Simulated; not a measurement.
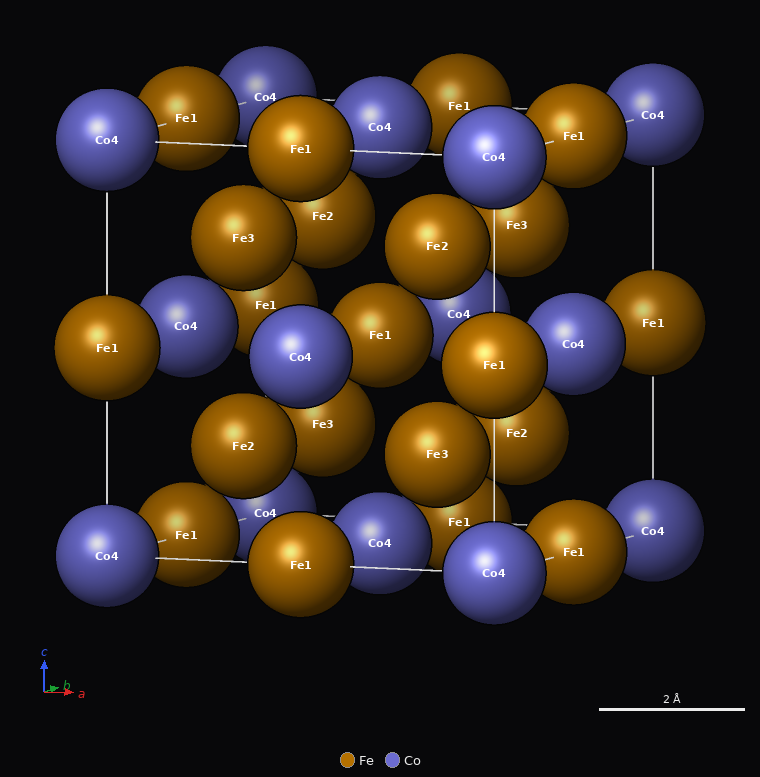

Fig. 1: The input geometry (spheres-only view of the cell 4 times as large as that of the calculation, set on its symmetry axes, seen slightly off an axis; atoms are numbered from 1 in the order of the input).

**Single-point calculation, with input and output: Fe$_{3}$Co**

- system: Fe$_{3}$Co (4 atoms in the cell)
- method: DFT, PBE, plane waves, PAW

The structure was made by a generator, so it may or may not be a known phase.

Input file
```yaml
crystal:
  lattice:
    - [0.0, 2.9035230821, 2.9035230821]
    - [2.9035230821, 0.0, 2.9035230821]
    - [2.9035230821, 2.9035230821, 0.0]
  atoms:
    - { symbol: Fe, position: [0.5, 0.5, 0.5], spin: 2.63 }
    - { symbol: Fe, position: [0.25, 0.25, 0.25], spin: 2.91 }
    - { symbol: Fe, position: [0.75, 0.75, 0.75], spin: 2.91 }
    - { symbol: Co, position: [0.0, 0.0, 0.0], spin: 2.01 }
basis:
  ecutwfc: 420
kpoints:
  mp_grid: { grid: [14, 14, 14] }
hamiltonian:
  xc: pbe
scf:
  occupations: { method: gaussian, width: 0.1 }
  max_iter: 60
output:
  forces: true
  EIGENVALUES: true
  stress: true
magnetization:
  spin_polarized: true
```

Run as:
```bash
dft run input.yaml --threads 4 --pin off --max-ram 8192MiB --backend cpu --events-out ev --progress --plain --runs-dir out
```

Output
```
Error: YAML parse error: error: line 22 column 3: unknown field `EIGENVALUES`, expected one of write_density, write_potential, write_potential_components, volumetric_format, write_bands, fatbands, populations, hubbard, elf, band_densities, bader, dos, optics, efg, charged_corrections, wannier, polarization, topological_invariants, transmission, current_voltage, crpa, pair_interaction, rpa_energy, embedding, core_levels, xc_energy_on_converged_density, boltztrap, local_orbitals, orbitals, eigenstates, states_by_energy, atomic_orbital_hamiltonian, active_space, given_orbital_levels, support_matrices, forces, stress, cutoff_correction, eigenvalues, band_residual_tolerance, publish_guard_bands
  --> <input>:22:3
   |
20 | output:
21 |   forces: true
22 |   EIGENVALUES: true
   |   ^ unknown field `EIGENVALUES`, expected one of write_density, write_potential, write_potential_components, volumetric_format, write_bands, fatbands, populations, hubbard, elf, band_densities, bader, dos, optics, efg, charged_corrections, wannier, polarization, topological_invariants, transmission, current_voltage, crpa, pair_interaction, rpa_energy, embedding, core_levels, xc_energy_on_converged_density, boltztrap, local_orbitals, orbitals, eigenstates, states_by_energy, atomic_orbital_hamiltonian, active_space, given_orbital_levels, support_matrices, forces, stress, cutoff_correction, eigenvalues, band_residual_tolerance, publish_guard_bands
23 |   stress: true
24 | magnetization:
   |
```

What the run reported

| quantity | value |
| --- | --- |
| outcome | refused by the program |
| space group (tolerance 0.01 Å) | Fm-3m (225) |
| hardware | 4 threads of AMD EPYC (Zen 3), 189 GiB of memory available, shared host |

What went wrong

A setting was made wrong on purpose: a misspelt key (`output.eigenvalues`). The program refused the input: “YAML parse error: error: line 22 column 3: unknown field `EIGENVALUES`, expected one of write_density, write_potential, write_potential_components, volumetric_format, write_bands, fatbands, populations, hubbard, elf, band_densities, bader, dos, optics, efg, charged_corrections, wannier, polarization, …”

Run time: the run behind this (4 atoms in its input) lasted 0.05 s of wall time on 4 threads of AMD EPYC (Zen 3). The machine was shared with other jobs. The program was a development build.
